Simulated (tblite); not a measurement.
**Geometry relaxation of C₇H₁₁BFN (part 1 of 2)**

- system: C₇H₁₁BFN
- method: GFN2-xTB geometry optimisation, gas phase (tblite 0.8.0)

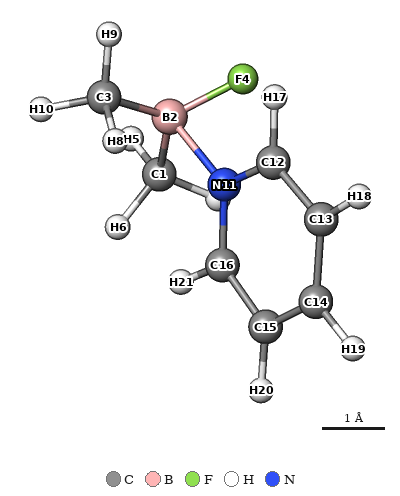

**Figure 1.** The structure as given in the input (ball-and-stick view, seen at a tilt; atoms are numbered from 1 in the order of the input).

Key numbers

```tsv
quantity	value
outcome	converged
total energy	−803.4804 eV
hardware	1 CPU thread, shared host
wall time	1.8 s
peak memory	0.29 GiB
```

Input
```
{"job": {"kind": "relax", "xc": "GFN2-xTB", "basis": "xTB"}, "charge": 0, "multiplicity": 1}
C     -1.349600     0.318900    -0.026100
B     -0.038200    -0.373100     0.354300
C      1.401400    -0.082700    -0.222600
F     -0.094300    -1.323000     1.299500
H     -1.768100    -0.201000    -0.899500
H     -1.231700     1.372000    -0.329500
H     -2.134800     0.269600     0.751600
H      1.891000     0.660100     0.450700
H      2.039300    -0.972100    -0.257900
H      1.334300     0.388000    -1.215700
N      0.099900     0.477400     1.743600
C      0.873100     0.059800     2.750200
C      1.021900     0.769000     3.964700
C      0.344900     1.961000     4.098800
C     -0.483000     2.421300     3.066800
C     -0.560800     1.627300     1.931900
H      1.415800    -0.871900     2.595400
H      1.679600     0.366400     4.731200
H      0.425600     2.548500     5.038400
H     -1.031900     3.338400     3.151300
H     -1.192500     1.956900     1.078200
```

The first line tells a small driver script what to run in tblite; the rest is the geometry in Å.

Launched with:
```bash
OMP_NUM_THREADS=1 python <driver script> task.json out
```

Log
```
step      E/eV     max force
  0    -800.56132    8.123
  1    -801.94973    3.163
  2    -802.48721    1.648
  3    -802.74701    1.164
  4    -802.84361    0.819
  5    -802.95778    1.010
  6    -803.05581    0.918
  7    -803.12082    0.689
  8    -803.17701    0.498
  9    -803.21263    0.423
 10    -803.23979    0.445
 11    -803.26044    0.403
 12    -803.28001    0.275
 13    -803.29870    0.310
 14    -803.31572    0.275
 15    -803.33087    0.277
 16    -803.34269    0.269
 17    -803.35061    0.181
 18    -803.35611    0.158
 19    -803.36022    0.158
 20    -803.36386    0.142
 21    -803.36749    0.127
 22    -803.37094    0.129
 23    -803.37398    0.106
 24    -803.37640    0.091
 25    -803.37814    0.099
 26    -803.37942    0.102
 27    -803.38051    0.075
 28    -803.38154    0.079
 29    -803.38249    0.070
 30    -803.38327    0.054
 31    -803.38381    0.049
 32    -803.38421    0.046
 33    -803.38455    0.041
 34    -803.38487    0.039
 35    -803.38514    0.035
 36    -803.38538    0.036
 37    -803.38561    0.041
 38    -803.38585    0.033
 39    -803.38607    0.033
 40    -803.38628    0.034
 41    -803.38650    0.038
 42    -803.38681    0.054
 43    -803.38729    0.062
 44    -803.38798    0.068
 45    -803.38892    0.082
 46    -803.39010    0.078
 47    -803.39147    0.092
 48    -803.39291    0.106
 49    -803.39437    0.095
 50    -803.39593    0.085
 51    -803.39760    0.094
 52    -803.39929    0.126
 53    -803.40097    0.147
 54    -803.40274    0.131
 55    -803.40474    0.124
 56    -803.40679    0.131
 57    -803.40851    0.080
 58    -803.40968    0.086
 59    -803.40970    0.128
 60    -803.41125    0.068
 61    -803.41187    0.045
 62    -803.41265    0.049
 63    -803.41316    0.054
 64    -803.41386    0.060
 65    -803.41453    0.059
 66    -803.41509    0.046
 67    -803.41553    0.047
 68    -803.41604    0.054
 69    -803.41673    0.064
 70    -803.41757    0.076
 71    -803.41831    0.064
 72    -803.41886    0.052
 73    -803.41936    0.052
 74    -803.42003    0.061
 75    -803.42109    0.079
 76    -803.42206    0.061
 77    -803.42275    0.061
 78    -803.42340    0.065
 79    -803.42421    0.073
 80    -803.42531    0.107
 81    -803.42662    0.099
 82    -803.42841    0.098
 83    -803.43033    0.114
 84    -803.43316    0.128
 85    -803.43564    0.149
 86    -803.43850    0.130
 87    -803.44074    0.105
 88    -803.44331    0.100
 89    -803.44545    0.100
 90    -803.44829    0.114
 91    -803.44955    0.125
 92    -803.45090    0.128
 93    -803.45245    0.084
 94    -803.45453    0.058
 95    -803.45582    0.080
 96    -803.45688    0.100
 97    -803.45779    0.110
 98    -803.45893    0.079
 99    -803.46004    0.090
100    -803.46137    0.112
101    -803.46287    0.112
102    -803.46494    0.095
103    -803.46684    0.090
104    -803.46817    0.076
105    -803.46927    0.093
106    -803.46995    0.074
107    -803.47053    0.045
108    -803.47084    0.047
109    -803.47102    0.043
110    -803.47118    0.039
111    -803.47129    0.033
112    -803.47143    0.024
113    -803.47159    0.027
114    -803.47173    0.029
115    -803.47183    0.032
116    -803.47194    0.033
117    -803.47207    0.032
118    -803.47227    0.030
119    -803.47251    0.045
120    -803.47278    0.043
121    -803.47315    0.037
122    -803.47360    0.039
123    -803.47412    0.044
124    -803.47450    0.046
125    -803.47488    0.049
126    -803.47523    0.060
127    -803.47573    0.048
128    -803.47651    0.056
129    -803.47720    0.064
130    -803.47808    0.063
131    -803.47787    0.141
132    -803.47914    0.045
133    -803.47950    0.053
134    -803.48004    0.027
135    -803.48015    0.027
136    -803.48026    0.016
137    -803.48032    0.013
138    -803.48037    0.011
139    -803.48039    0.007
```

Trajectory as extended XYZ (Å, eV, eV/Å), 11 of the 140 frames kept, from step=0 to step=139
```
21
Properties=species:S:1:pos:R:3:forces:R:3 step=0 energy=-800.56132
C    -1.3496    0.3189   -0.0261   -2.7520  -0.5300  -2.9420
B    -0.0382   -0.3731    0.3543    1.1540   1.9620   2.6140
C     1.4014   -0.0827   -0.2226    0.8910   0.5180  -1.0010
F    -0.0943   -1.3230    1.2995   -1.4840  -7.8620  -1.4040
H    -1.7681   -0.2010   -0.8995   -0.3320   0.1970  -0.1070
H    -1.2317    1.3720   -0.3295   -0.0340  -0.8500  -0.6210
H    -2.1348    0.2696    0.7516    0.3980  -0.2230  -0.4560
H     1.8910    0.6601    0.4507   -0.0250  -0.5770  -0.7550
H     2.0393   -0.9721   -0.2579   -0.1330   0.3200  -0.1850
H     1.3343    0.3880   -1.2157    0.3630  -0.3420   0.2520
N     0.0999    0.4774    1.7436    0.9450   6.0180   3.0560
C     0.8731    0.0598    2.7502    0.4720   0.8450   0.9270
C     1.0219    0.7690    3.9647   -0.0710  -0.7780  -1.2940
C     0.3449    1.9610    4.0988   -0.4350   0.9490   0.8230
C    -0.4830    2.4213    3.0668    0.6740  -1.0350   0.3770
C    -0.5608    1.6273    1.9319   -0.0520   0.9590  -0.0390
H     1.4158   -0.8719    2.5954   -0.1220   0.3940   0.1150
H     1.6796    0.3664    4.7312   -0.2630   0.1820  -0.2110
H     0.4256    2.5485    5.0384    0.0020  -0.4410  -0.7510
H    -1.0319    3.3384    3.1513   -0.0770   0.0960  -0.0080
H    -1.1925    1.9569    1.0782    0.8800   0.1980   1.6120
21
Properties=species:S:1:pos:R:3:forces:R:3 step=14 energy=-803.31572
C    -1.4167    0.2096   -0.2200   -0.0390   0.0450   0.0370
B    -0.0451   -0.2789    0.5108    0.0510   0.0760  -0.1980
C     1.3946   -0.0499   -0.2520    0.0210   0.1120   0.0270
F    -0.1354   -1.6042    0.9425   -0.0540  -0.0810   0.2530
H    -1.7323   -0.4565   -1.0250    0.2230   0.1180   0.0910
H    -1.3265    1.2203   -0.6287   -0.0620  -0.2410  -0.1180
H    -2.2345    0.2125    0.5062    0.0110  -0.0050  -0.1200
H     2.0365    0.6540    0.2838   -0.0530   0.0140  -0.1130
H     1.9424   -0.9953   -0.2890   -0.1690   0.1690  -0.1230
H     1.2713    0.3266   -1.2671    0.0600  -0.1190   0.1060
N     0.0832    0.5829    1.8838   -0.0740   0.1230   0.1980
C     0.8644    0.1313    2.8573    0.1510  -0.0810   0.0070
C     1.0471    0.8106    4.0451    0.0340   0.1070   0.0980
C     0.3873    2.0128    4.2425   -0.2080  -0.0630   0.0170
C    -0.4185    2.4830    3.2198   -0.0560   0.1110  -0.0800
C    -0.5371    1.7464    2.0568    0.1300   0.0120  -0.0730
H     1.3771   -0.7939    2.6610   -0.0420  -0.1820  -0.0420
H     1.6994    0.4278    4.8122    0.0270  -0.1420  -0.0360
H     0.4615    2.5517    5.1731    0.1090   0.0310   0.0110
H    -0.9548    3.4142    3.3145    0.0140   0.0050   0.0070
H    -1.1215    2.1058    1.2275   -0.0740  -0.0080   0.0480
21
Properties=species:S:1:pos:R:3:forces:R:3 step=28 energy=-803.38154
C    -1.3955    0.1761   -0.2575   -0.0110   0.0010   0.0200
B    -0.0476   -0.2399    0.5440   -0.0050  -0.0130   0.0000
C     1.3597   -0.0167   -0.2675    0.0220   0.0070   0.0000
F    -0.1421   -1.5542    1.0372    0.0360  -0.0490   0.0140
H    -1.5832   -0.5662   -1.0294    0.0160   0.0150  -0.0300
H    -1.3291    1.1429   -0.7536    0.0270  -0.0210  -0.0120
H    -2.2772    0.1828    0.3817   -0.0070  -0.0040   0.0310
H     2.0339    0.6940    0.2085   -0.0300   0.0410   0.0330
H     1.8917   -0.9630   -0.3285   -0.0030  -0.0060  -0.0300
H     1.1953    0.3303   -1.2837   -0.0220  -0.0130   0.0030
N     0.0871    0.6185    1.9132   -0.0330  -0.0220  -0.0680
C     0.8572    0.1301    2.8799   -0.0230  -0.0020  -0.0460
C     1.0498    0.8019    4.0708   -0.0300  -0.0410   0.0030
C     0.4043    2.0128    4.2718    0.0160  -0.0010  -0.0140
C    -0.3913    2.5110    3.2522   -0.0330   0.0140  -0.0040
C    -0.5199    1.7853    2.0834    0.0110  -0.0170  -0.0010
H     1.3085   -0.8290    2.6755    0.0060   0.0170   0.0180
H     1.6828    0.3755    4.8306    0.0210  -0.0140   0.0360
H     0.5153    2.5506    5.2003    0.0120   0.0190   0.0070
H    -0.9232    3.4408    3.3605    0.0050   0.0730   0.0270
H    -1.1342    2.1274    1.2660    0.0240   0.0160   0.0140
21
Properties=species:S:1:pos:R:3:forces:R:3 step=42 energy=-803.38681
C    -1.3932    0.1532   -0.2595    0.0140  -0.0050   0.0260
B    -0.0480   -0.2559    0.5479   -0.0140  -0.0080   0.0310
C     1.3506   -0.0016   -0.2703   -0.0140  -0.0040   0.0240
F    -0.1144   -1.5713    1.0479    0.0070   0.0370  -0.0390
H    -1.5745   -0.5814   -1.0399    0.0040   0.0040  -0.0130
H    -1.3057    1.1215   -0.7490   -0.0300  -0.0100  -0.0110
H    -2.2808    0.1645    0.3711   -0.0040   0.0010   0.0140
H     2.0052    0.7251    0.2088    0.0000   0.0230   0.0020
H     1.9032   -0.9350   -0.3417    0.0130   0.0010  -0.0060
H     1.1680    0.3443   -1.2838   -0.0020   0.0030   0.0130
N     0.0697    0.6139    1.9152    0.0440   0.0010  -0.0010
C     0.8358    0.1229    2.8843   -0.0070  -0.0170   0.0140
C     1.0328    0.7890    4.0784    0.0000   0.0070  -0.0130
C     0.4081    2.0127    4.2743    0.0110  -0.0020  -0.0170
C    -0.3799    2.5205    3.2518    0.0240   0.0040  -0.0050
C    -0.5191    1.7911    2.0848   -0.0070   0.0010   0.0030
H     1.2888   -0.8344    2.6785   -0.0060  -0.0160   0.0230
H     1.6663    0.3566    4.8376   -0.0350   0.0130  -0.0170
H     0.5352    2.5583    5.1975   -0.0060  -0.0140  -0.0180
H    -0.8834    3.4689    3.3558    0.0120  -0.0150  -0.0010
H    -1.1225    2.1476    1.2659   -0.0020  -0.0030  -0.0090
21
Properties=species:S:1:pos:R:3:forces:R:3 step=56 energy=-803.40679
C    -1.4215    0.0602   -0.2235   -0.0620  -0.0230  -0.0100
B    -0.0399   -0.2812    0.5544    0.0620   0.1100  -0.0330
C     1.3151    0.1772   -0.2526    0.0690   0.0120  -0.0300
F     0.0252   -1.6237    0.9517   -0.0100   0.0020   0.0230
H    -1.5645   -0.6703   -1.0166   -0.0130   0.0140   0.0080
H    -1.4250    1.0421   -0.6961    0.0290  -0.0560   0.0180
H    -2.2928   -0.0035    0.4252   -0.0360  -0.0120   0.0250
H     1.8467    0.9986    0.2286   -0.0260   0.0020  -0.0230
H     2.0096   -0.6566   -0.3196   -0.0110  -0.0070   0.0030
H     1.0837    0.4916   -1.2669    0.0170  -0.0160   0.0140
N     0.0399    0.5352    1.9426   -0.0350  -0.0190  -0.0380
C     0.7087    0.0104    2.9641   -0.0310   0.0090  -0.0360
C     0.9387    0.7175    4.1277    0.0210   0.0150  -0.0300
C     0.4756    2.0216    4.2234   -0.0860  -0.0180   0.0490
C    -0.2213    2.5594    3.1508    0.0070  -0.0340  -0.0220
C    -0.4284    1.7764    2.0322    0.0300  -0.0150  -0.0370
H     1.0581   -1.0005    2.8215   -0.0070  -0.0110   0.0230
H     1.4835    0.2533    4.9335   -0.0090   0.0220   0.0350
H     0.6267    2.6005    5.1204    0.0720   0.0170   0.0220
H    -0.5969    3.5705    3.1791   -0.0180  -0.0370   0.0190
H    -0.9790    2.1321    1.1758    0.0370   0.0460   0.0190
```

Hardware used: one thread of Arm Neoverse V2. The machine was shared with other jobs.
